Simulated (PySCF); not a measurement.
# EPR calculation, with input and output: Si₄H₁₁O₂

Si₄H₁₁O₂, multiplicity 2, computed with UKS BHandHLYP, IGLO-III on O Si, pcH-1 on H, non-relativistic, mean-field spin-orbit, GIAO (PySCF 2.14.0).

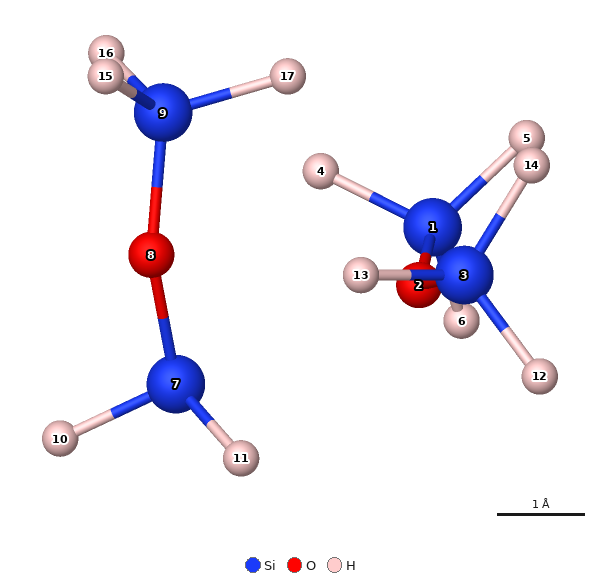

The structure (ball-and-stick view, seen at a tilt; atoms are numbered from 1 in the order of the input). Sticks are drawn by distance; a stretched bond gets none, so the picture shows separate pieces.

Input file
```
{"job": {"kind": "epr", "xc": "BHandHLYP"}, "charge": 0, "multiplicity": 2}
Si     0.665821     0.255538     2.114086
O     -0.071896    -0.799728     1.062544
Si    -1.537388    -1.459125     0.630367
H      1.188026     1.428420     1.351744
H     -0.325930     0.728870     3.127181
H      1.794095    -0.437328     2.796299
Si     1.763353    -0.707058    -1.341540
O      0.633082     0.432031    -1.761905
Si    -0.357743     1.731148    -1.528041
H      2.870918    -0.643481    -2.352991
H      1.136817    -2.067860    -1.371232
H     -1.568389    -2.898323     1.019850
H     -1.697017    -1.338337    -0.845991
H     -2.644871    -0.733144     1.322927
H     -1.235819     1.879666    -2.723411
H      0.447886     2.974109    -1.340068
H     -1.219324     1.537737    -0.320724
```

The first line tells a small driver script what to run in PySCF; the rest is the geometry in Å.

Command:
```bash
OMP_NUM_THREADS=1 python <driver script> task.json out
```

What the program printed
```
UKS, coarse grid
  cycle   1  E = -1314.96387363  |g| = 7.12e-01
  cycle   2  E = -1314.82532733  |g| = 9.51e-01
  cycle   3  E = -1315.14433614  |g| = 5.79e-02
  cycle   4  E = -1315.14590246  |g| = 1.86e-02
  cycle   5  E = -1315.14603442  |g| = 6.46e-03
  cycle   6  E = -1315.14605259  |g| = 2.49e-03
  cycle   7  E = -1315.14605729  |g| = 4.85e-04
UKS, final grid
  cycle   1  E = -1315.14606125  |g| = 3.36e-04
  cycle   2  E = -1315.14606129  |g| = 3.91e-04
  cycle   3  E = -1315.14606135  |g| = 7.00e-05
  cycle   4  E = -1315.14606136  |g| = 2.82e-05
E = -1315.14606136 Eh   <S^2> = 0.7520 (exact 0.7500)
g shifts (ppm)      1          2          3
  rmc          -152       -152       -152
  gc             35         23         39
  oz_so       -1061        -40       1359
  total       -1177       -169       1246
hyperfine (MHz)  atom isotope    a_iso     a_fc   dipolar eigenvalues
    0  29Si      -4.78      -4.78     -0.44     -0.13      0.57
    1   17O     -15.37     -15.38     -3.82      1.84      1.98
    2  29Si      -0.30      -0.30     -0.56      0.21      0.35
    3    1H       5.22       5.22     -2.78     -2.20      4.98
    4    1H       2.30       2.30     -0.81     -0.66      1.46
    5    1H       1.89       1.89     -1.79     -1.39      3.18
    6  29Si    -685.05    -686.28   -152.49     75.59     76.90
    7   17O     -20.10     -20.06    -25.33     12.26     13.07
    8  29Si       3.33       3.33     -0.33      0.12      0.22
    9    1H     120.31     120.31     -7.61      0.24      7.37
   10    1H      93.08      93.08     -7.58     -0.27      7.84
   11    1H      -0.14      -0.14     -0.78     -0.67      1.45
   12    1H       0.24       0.24     -1.25     -1.13      2.37
   13    1H       2.43       2.42     -0.58     -0.52      1.10
   14    1H       5.17       5.17     -1.05     -0.84      1.89
   15    1H      -0.20      -0.20     -1.34     -1.09      2.43
   16    1H       0.23       0.23     -1.36     -1.07      2.43
```

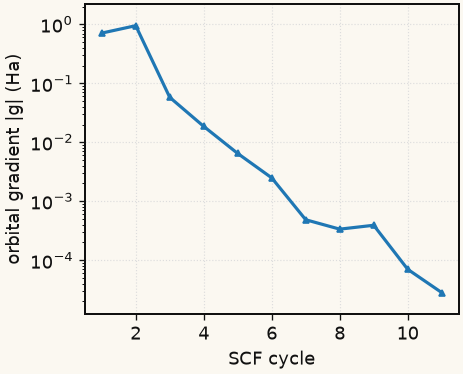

Convergence of the self-consistent field: orbital gradient |g| against the SCF cycle. All cycles printed in the log are drawn one after another.

Key numbers

| quantity | value |
| --- | --- |
| outcome | converged |
| total energy | −1315.146061 hartree |
| ⟨S²⟩ | 0.752 |
| isotropic g | 2.0023 |
| hardware | 1 CPU thread, shared host |
| wall time | 4 min |
| peak memory | 1.4 GiB |

Hardware used: one thread of Arm Neoverse N1. The machine was shared with other jobs.
